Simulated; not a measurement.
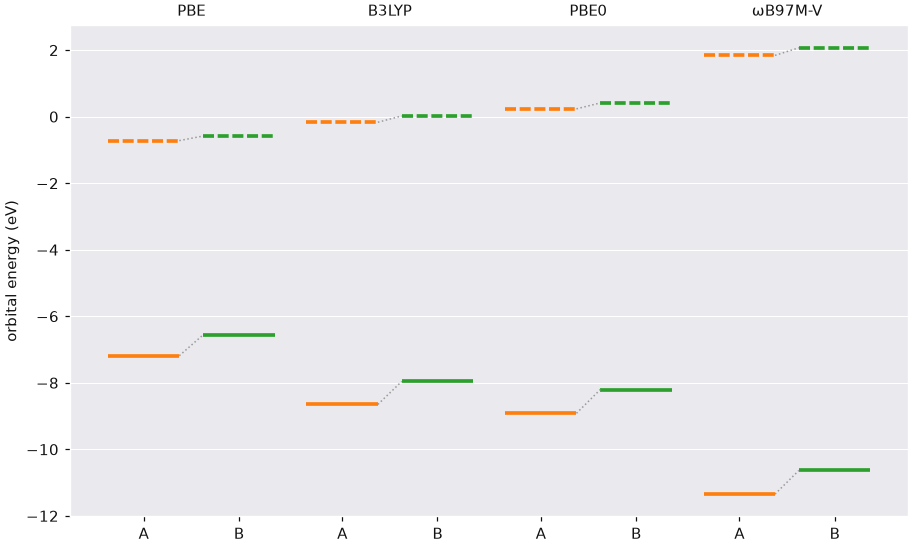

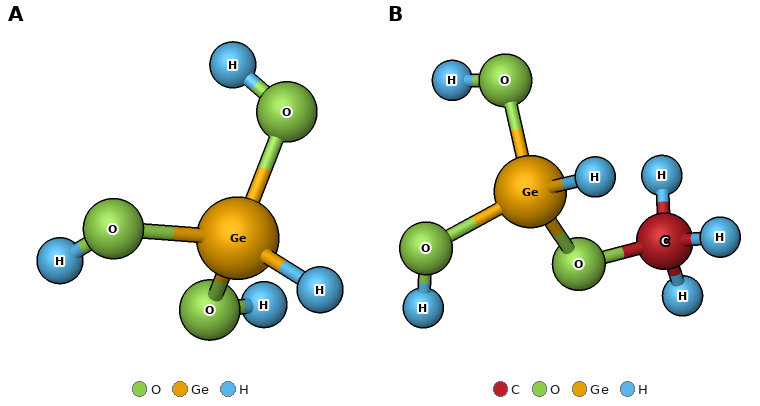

One change: A, GeH₄O₃ (SMILES [OH][GeH]([OH])[OH]), becomes B, CH₆GeO₃ (SMILES C[O][GeH]([OH])[OH]). H on O is replaced by CH₃. HOMO (solid) and LUMO (dashed) computed in def2-TZVPP at PBE0-D4/def2-TZVP geometries, both minima by their frequencies, gas phase. Empty levels above zero depend strongly on the basis.

Question: What does the change do to HOMO and LUMO?

Answer: PBE: the HOMO rises by 0.63 eV, the LUMO rises by 0.14 eV, and the separation goes from 6.47 to 5.98 eV. B3LYP: the HOMO rises by 0.69 eV, the LUMO rises by 0.19 eV, and the separation goes from 8.48 to 7.98 eV. PBE0: the HOMO rises by 0.71 eV, the LUMO rises by 0.18 eV, and the separation goes from 9.15 to 8.62 eV. ωB97M-V: the HOMO rises by 0.71 eV, the LUMO rises by 0.23 eV, and the separation goes from 13.19 to 12.71 eV.

Question: Do the functionals agree on the effect?

Answer: They agree on the direction for both levels; the HOMO shift lies between 0.63 and 0.71 eV and the LUMO shift between 0.14 and 0.23 eV, while the separations themselves differ by up to 6.7 eV between functionals.

Known limits of this run: one conformer of each flexible molecule.
